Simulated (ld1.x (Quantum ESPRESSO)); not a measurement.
# Iridium: generating and testing a PAW potential

Task: generate the file, and judge it by its errors in other configurations, its logarithmic derivatives, its ghosts and its cutoff.

The numbers are computed with ld1.x (Quantum ESPRESSO) 7.5 (PBEsol, scalar-relativistic, spin-unpolarised reference atom).

## Step 1: Settings

The settings as typed:

```
element                 : iridium (Ir, Z = 77)
type                    : PAW
frozen core             : [Kr] 4d10 4f14
valence charge          : 17
reference configuration : 5s2 5p6 5d7 6s2 6p0
partial waves           : 5s (bound): rcut 1.60, rcutus 1.95 bohr; 6s (bound): rcut 1.60, rcutus 1.95 bohr; 5p (bound): rcut 1.75, rcutus 2.30 bohr; 6p (bound, empty): rcut 1.75, rcutus 2.30 bohr; 5d (bound): rcut 1.45, rcutus 1.95 bohr; 5d channel at 2.55 Ry: rcut 1.45, rcutus 1.95 bohr; 5f channel at 0.35 Ry: rcut 1.70, rcutus 2.00 bohr; 5f channel at 1.3 Ry: rcut 1.70, rcutus 2.00 bohr
local potential         : all-electron potential smoothed inside 1.90 bohr (lloc = -1)
core correction         : Bessel-smoothed model core, default radius (core density twice the valence density)
augmentation charge     : BG, radius 1.65 bohr
```

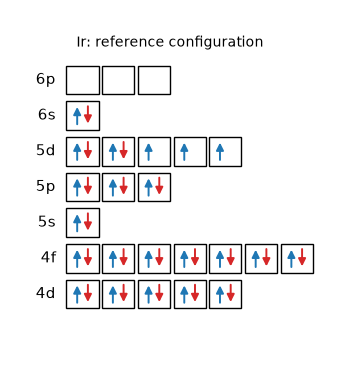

The outer shells as boxes. The arrows follow Hund's rule for the drawing; the calculation itself is spin-unpolarised.

An earlier all-electron run gives the scale for the radii.

All-electron outer shells of the reference configuration (PBEsol, scalar-relativistic, ld1.x):

```tsv
shell	level (eV)	outermost node (bohr)	outermost maximum (bohr)
4d	-290.83	0.21	0.42
5s	-98.04	0.50	0.89
4f	-62.24	–	0.39
5p	-54.72	0.54	1.01
5d	-7.18	0.59	1.31
6s	-6.37	1.17	2.38
6p	-1.18	1.39	3.43
```

## Step 2: Generating the potential

Ir.in reads:

```
 &input
   title='Ir', zed=77., rel=1, dft='PBESOL', iswitch=3,
   config='[Xe] 4f14 5d7 5f-2 6s2 6p0',
   nld=4, rlderiv=2.50, eminld=-9.0, emaxld=5.0, deld=0.04
 /
 &inputp
   pseudotype=3, lpaw=.true., tm=.true., lloc=-1, rcloc=1.90,
   nlcc=.true., new_core_ps=.true.,
   which_augfun='BG', rmatch_augfun=1.65,
   file_pseudopw='Ir.UPF', file_wfcaegen='ae.wfc', file_wfcncgen='nc.wfc', file_beta='beta', file_chi='chi', file_wfcusgen='us.wfc'
 /
8
5S  1  0   2.00   0.00  1.60  1.95  0.0
6S  2  0   2.00   0.00  1.60  1.95  0.0
5P  2  1   6.00   0.00  1.75  2.30  0.0
6P  3  1   0.00   0.00  1.75  2.30  0.0
5D  3  2   7.00   0.00  1.45  1.95  0.0
5D  3  2   0.00   2.55  1.45  1.95  0.0
5F  4  3  -2.00   0.35  1.70  2.00  0.0
5F  4  3  -2.00   1.30  1.70  2.00  0.0
 &test
   configts(1)='5s2 5p6 5d7 6s2 6p0'
 /
```

Run with:

```
$ ld1.x < Ir.in > Ir.out
```

Output in Ir.out (without the banner and most projector matrices):

```text
     Program LD1 v.7.5
     --------------------------- All-electron run ----------------------------

     Ir
     scalar relativistic calculation

     atomic number is 77.00
     dft =PBESOL   lsd =0 sic =0 latt =0  beta=0.20 tr2=1.0E-14
     Exchange-correlation= PBESOL
                           (   1   4  10   8   0   0   0)
     mesh =1277 r(mesh) = 100.10249 a.u. xmin = -7.00 dx = 0.01250
     1 Ry =  13.60569312 eV, c = 137.03599908

     n l     nl                  e(Ry)          e(Ha)          e(eV)
     1 0     1S 1( 2.00)     -5594.0849     -2797.0425    -76111.4027
     2 0     2S 1( 2.00)      -978.6108      -489.3054    -13314.6788
     2 1     2P 1( 6.00)      -850.1712      -425.0856    -11567.1679
     3 0     3S 1( 2.00)      -228.8751      -114.4376     -3114.0044
     3 1     3P 1( 6.00)      -191.3276       -95.6638     -2603.1449
     4 0     4S 1( 2.00)       -48.8016       -24.4008      -663.9799
     4 1     4P 1( 6.00)       -36.4881       -18.2440      -496.4457
     3 2     3D 1(10.00)      -150.0091       -75.0045     -2040.9777
     5 0     5S 1( 2.00)        -7.2056        -3.6028       -98.0372
     5 1     5P 1( 6.00)        -4.0218        -2.0109       -54.7200
     4 2     4D 1(10.00)       -21.3754       -10.6877      -290.8272
     4 3     4F 1(14.00)        -4.5746        -2.2873       -62.2412
     5 2     5D 1( 7.00)        -0.5274        -0.2637        -7.1757
     6 0     6S 1( 2.00)        -0.4685        -0.2343        -6.3746
     6 1     6P 1( 0.00)        -0.0864        -0.0432        -1.1753

     final scf error:  1.5E-15 reached in  29 iterations

     Etot =  -35645.010091 Ry,  -17822.505046 Ha, -484975.068666 eV

     Ekin =   39636.312895 Ry,   19818.156447 Ha,  539279.509771 eV
     Encl =  -88470.956069 Ry,  -44235.478034 Ha,-1203708.678568 eV
     Eh   =   13871.630101 Ry,    6935.815050 Ha,  188733.142268 eV
     Exc  =    -681.997018 Ry,    -340.998509 Ha,   -9279.042137 eV

     normalization and overlap integrals

     s(1S/1S) =  1.000000  <r> =   0.0174  <r2> =    0.0004  r(max) =   0.0108
     s(2S/2S) =  1.000000  <r> =   0.0736  <r2> =    0.0064  r(max) =   0.0620
     s(2P/2P) =  1.000000  <r> =   0.0662  <r2> =    0.0054  r(max) =   0.0514
     s(3S/3S) =  1.000000  <r> =   0.1905  <r2> =    0.0415  r(max) =   0.1749
     s(3P/3P) =  1.000000  <r> =   0.1914  <r2> =    0.0425  r(max) =   0.1749
     s(4S/4S) =  1.000000  <r> =   0.4234  <r2> =    0.2023  r(max) =   0.3990
     s(4P/4P) =  1.000000  <r> =   0.4507  <r2> =    0.2309  r(max) =   0.4195
     s(3D/3D) =  1.000000  <r> =   0.1733  <r2> =    0.0352  r(max) =   0.1414
     s(5S/5S) =  1.000000  <r> =   0.9773  <r2> =    1.0723  r(max) =   0.8880
     s(5P/5P) =  1.000000  <r> =   1.1336  <r2> =    1.4553  r(max) =   1.0062
     s(4D/4D) =  1.000000  <r> =   0.4785  <r2> =    0.2649  r(max) =   0.4247
     s(4F/4F) =  1.000000  <r> =   0.5352  <r2> =    0.3511  r(max) =   0.3940
     s(5D/5D) =  1.000000  <r> =   1.7201  <r2> =    3.5669  r(max) =   1.3083
     s(6S/6S) =  1.000000  <r> =   2.8841  <r2> =    9.5335  r(max) =   2.3838
     s(6P/6P) =  1.000000  <r> =   4.6016  <r2> =   25.3531  r(max) =   3.4253

     ------------------------ End of All-electron run ------------------------

     --------------------- Generating PAW atomic setup --------------------

      Generating local potential from pseudized AE potential:
      Matching radius rcloc =   1.9000

      Local pseudo, rcloc= 1.880 Estimated cut-off energy=     7.17 Ry

      Computing core charge for nlcc:

       r > 0.77 : true rho core
      Core charge pseudized with two Bessel functions
      Integrated core pseudo-charge :  31.10
      Wfc-us  5S rcutus= 1.927  Estimated cut-off energy=    15.75 Ry
      Wfc-us  6S rcutus= 1.927  Estimated cut-off energy=    32.00 Ry
      Wfc-us  5P rcutus= 2.296  Estimated cut-off energy=    17.01 Ry
      Wfc-us  6P rcutus= 2.296  Estimated cut-off energy=    12.96 Ry
      Wfc-us  5D rcutus= 1.927  Estimated cut-off energy=    31.16 Ry
      Wfc-us  5D rcutus= 1.927  Estimated cut-off energy=    54.21 Ry
      Wfc-us  5F rcutus= 1.976  Estimated cut-off energy=    36.30 Ry
      Wfc-us  5F rcutus= 1.976  Estimated cut-off energy=    37.24 Ry

     Required augmentation: BG   radius:    1.650000
     Message from routine us2paw:
     WARNING: using Bloechl style augmentation functions is not a good idea, as analytical overlap are not implemented in pwscf: use BESSEL or GAUSS instead.
     Message from routine us2paw:
     WARNING: using Bloechl style augmentation functions is not a good idea, as analytical overlap are not implemented in pwscf: use BESSEL or GAUSS instead.
     Message from routine us2paw:
     WARNING: using Bloechl style augmentation functions is not a good idea, as analytical overlap are not implemented in pwscf: use BESSEL or GAUSS instead.
     Message from routine us2paw:
     WARNING: using Bloechl style augmentation functions is not a good idea, as analytical overlap are not implemented in pwscf: use BESSEL or GAUSS instead.
     [... 1 repeated line left out ...]
     WARNING: using Bloechl style augmentation functions is not a good idea, as analytical overlap are not implemented in pwscf: use BESSEL or GAUSS instead.
     [... 1 repeated line left out ...]
     WARNING: using Bloechl style augmentation functions is not a good idea, as analytical overlap are not implemented in pwscf: use BESSEL or GAUSS instead.
     [... 1 repeated line left out ...]
     WARNING: using Bloechl style augmentation functions is not a good idea, as analytical overlap are not implemented in pwscf: use BESSEL or GAUSS instead.
     [... 1 repeated line left out ...]
     WARNING: using Bloechl style augmentation functions is not a good idea, as analytical overlap are not implemented in pwscf: use BESSEL or GAUSS instead.
     [... 1 repeated line left out ...]
     WARNING: using Bloechl style augmentation functions is not a good idea, as analytical overlap are not implemented in pwscf: use BESSEL or GAUSS instead.
     [... 1 repeated line left out ...]
     WARNING: using Bloechl style augmentation functions is not a good idea, as analytical overlap are not implemented in pwscf: use BESSEL or GAUSS instead.
     [... 1 repeated line left out ...]
     WARNING: using Bloechl style augmentation functions is not a good idea, as analytical overlap are not implemented in pwscf: use BESSEL or GAUSS instead.
     [... 1 repeated line left out ...]
     WARNING: using Bloechl style augmentation functions is not a good idea, as analytical overlap are not implemented in pwscf: use BESSEL or GAUSS instead.
     [... 1 repeated line left out ...]
     WARNING: using Bloechl style augmentation functions is not a good idea, as analytical overlap are not implemented in pwscf: use BESSEL or GAUSS instead.
     [... 1 repeated line left out ...]
     WARNING: using Bloechl style augmentation functions is not a good idea, as analytical overlap are not implemented in pwscf: use BESSEL or GAUSS instead.
     [... 1 repeated line left out ...]
     WARNING: using Bloechl style augmentation functions is not a good idea, as analytical overlap are not implemented in pwscf: use BESSEL or GAUSS instead.
     [... 1 repeated line left out ...]
     WARNING: using Bloechl style augmentation functions is not a good idea, as analytical overlap are not implemented in pwscf: use BESSEL or GAUSS instead.
     [... 1 repeated line left out ...]
     WARNING: using Bloechl style augmentation functions is not a good idea, as analytical overlap are not implemented in pwscf: use BESSEL or GAUSS instead.
     [... 1 repeated line left out ...]
     WARNING: using Bloechl style augmentation functions is not a good idea, as analytical overlap are not implemented in pwscf: use BESSEL or GAUSS instead.
     [... 1 repeated line left out ...]
     WARNING: using Bloechl style augmentation functions is not a good idea, as analytical overlap are not implemented in pwscf: use BESSEL or GAUSS instead.
     [... 1 repeated line left out ...]
     WARNING: using Bloechl style augmentation functions is not a good idea, as analytical overlap are not implemented in pwscf: use BESSEL or GAUSS instead.
     [... 1 repeated line left out ...]
     WARNING: using Bloechl style augmentation functions is not a good idea, as analytical overlap are not implemented in pwscf: use BESSEL or GAUSS instead.
     [... 1 repeated line left out ...]
     WARNING: using Bloechl style augmentation functions is not a good idea, as analytical overlap are not implemented in pwscf: use BESSEL or GAUSS instead.
     [... 1 repeated line left out ...]
     WARNING: using Bloechl style augmentation functions is not a good idea, as analytical overlap are not implemented in pwscf: use BESSEL or GAUSS instead.
     [... 1 repeated line left out ...]
     WARNING: using Bloechl style augmentation functions is not a good idea, as analytical overlap are not implemented in pwscf: use BESSEL or GAUSS instead.
     [... 1 repeated line left out ...]
     WARNING: using Bloechl style augmentation functions is not a good idea, as analytical overlap are not implemented in pwscf: use BESSEL or GAUSS instead.
     [... 1 repeated line left out ...]
     WARNING: using Bloechl style augmentation functions is not a good idea, as analytical overlap are not implemented in pwscf: use BESSEL or GAUSS instead.
     [... 1 repeated line left out ...]
     WARNING: using Bloechl style augmentation functions is not a good idea, as analytical overlap are not implemented in pwscf: use BESSEL or GAUSS instead.
     [... 1 repeated line left out ...]
     WARNING: using Bloechl style augmentation functions is not a good idea, as analytical overlap are not implemented in pwscf: use BESSEL or GAUSS instead.
     [... 1 repeated line left out ...]
     WARNING: using Bloechl style augmentation functions is not a good idea, as analytical overlap are not implemented in pwscf: use BESSEL or GAUSS instead.
     Gaussians generated with zeta:    12.144169

     Estimated PAW energy = -863.001284 Ryd

     The PAW screened D coefficients
    -0.19857     3.98459     0.00000     0.00000     0.00000     0.00000
     0.00000     0.00000
     3.98459     3.00889     0.00000     0.00000     0.00000     0.00000
     0.00000     0.00000
     0.00000     0.00000    -2.81473    -0.38791     0.00000     0.00000
     0.00000     0.00000
     0.00000     0.00000    -0.38791     0.07473     0.00000     0.00000
     0.00000     0.00000
     0.00000     0.00000     0.00000     0.00000    -0.45538    -0.25269
     0.00000     0.00000
     0.00000     0.00000     0.00000     0.00000    -0.25269    -1.04404
     0.00000     0.00000
     0.00000     0.00000     0.00000     0.00000     0.00000     0.00000
     0.00453     0.00142
     0.00000     0.00000     0.00000     0.00000     0.00000     0.00000
     0.00142    -0.00044

     The PAW descreened D coefficients (US)
     3.30083    -4.26225     0.00000     0.00000     0.00000     0.00000
     0.00000     0.00000
    -4.26225    -6.06480     0.00000     0.00000     0.00000     0.00000
     0.00000     0.00000
     0.00000     0.00000    12.06540     3.04688     0.00000     0.00000
     0.00000     0.00000
     0.00000     0.00000     3.04688     0.37901     0.00000     0.00000
     0.00000     0.00000
     0.00000     0.00000     0.00000     0.00000     1.87438    -1.03866
     0.00000     0.00000
     0.00000     0.00000     0.00000     0.00000    -1.03866    -4.81305
     0.00000     0.00000
     0.00000     0.00000     0.00000     0.00000     0.00000     0.00000
     0.05274     0.06860
     0.00000     0.00000     0.00000     0.00000     0.00000     0.00000
     0.06860     0.09489

     ------------------- End of pseudopotential generation -------------------

     [... the all-electron block is printed once more ...]


     Computing logarithmic derivative in   2.49045
     Computing logarithmic derivative in   2.49045
     Computing the partial wave expansion
     R is outside the sphere for l=    0 j= 0.00
     R is outside the sphere for l=    0 j= 0.00
     R is outside the sphere for l=    1 j= 0.00
     R is outside the sphere for l=    1 j= 0.00
     R is outside the sphere for l=    2 j= 0.00
     R is outside the sphere for l=    2 j= 0.00
     R is outside the sphere for l=    3 j= 0.00
     R is outside the sphere for l=    3 j= 0.00

     ---------------------- Testing the pseudopotential ----------------------

     Ir
     scalar relativistic calculation

     atomic number is 77.00   valence charge is 17.00
     dft = SLA  PW   PSX  PSC   lsd =0 sic =0 latt =0  beta=0.20 tr2=1.0E-14
     mesh =1277 r(mesh) = 100.10249 xmin = -7.00 dx = 0.01250

     n l     nl             e AE (Ry)        e PS (Ry)    De AE-PS (Ry)
     1 0     5S   1( 2.00)       -7.20560       -7.20534       -0.00027
     2 1     5P   1( 6.00)       -4.02184       -4.02138       -0.00047
     3 2     5D   1( 7.00)       -0.52741       -0.52726       -0.00014
     2 0     6S   1( 2.00)       -0.46853       -0.46864        0.00011
     3 1     6P   1( 0.00)       -0.08638       -0.08634       -0.00005

     eps = 7.7E-15  iter = 15

     Etot =  -35645.010091 Ry,  -17822.505046 Ha, -484975.068666 eV
     Etotps =  -863.001300 Ry,    -431.500650 Ha,  -11741.730852 eV

     Ekin =     368.756691 Ry,     184.378346 Ha,    5017.190378 eV
     Encl =    -723.370377 Ry,    -361.685189 Ha,   -9841.955365 eV
     Ehrt =     173.611203 Ry,      86.805601 Ha,    2362.100748 eV
     Ecxc =    -681.998817 Ry,    -340.999408 Ha,   -9279.066613 eV
     (Ecc =    -131.515690 Ry,     -65.757845 Ha,   -1789.362123 eV)

     ---------------------- End of pseudopotential test ----------------------
```

Run time: 1.9 s. Hardware: 1 thread of Neoverse-V2, shared host. (Generation and the later configuration tests together.)

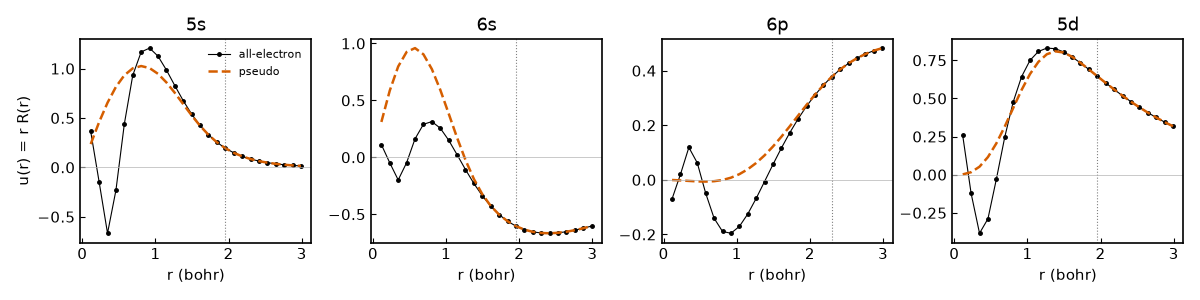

Bound waves of the atom and their pseudo partners (5s, 6s, 6p, 5d), with the matching radii dotted. The curves join 26 sampled radii, too few to resolve the innermost nodes.

(Part 1 of 2 ends here.)
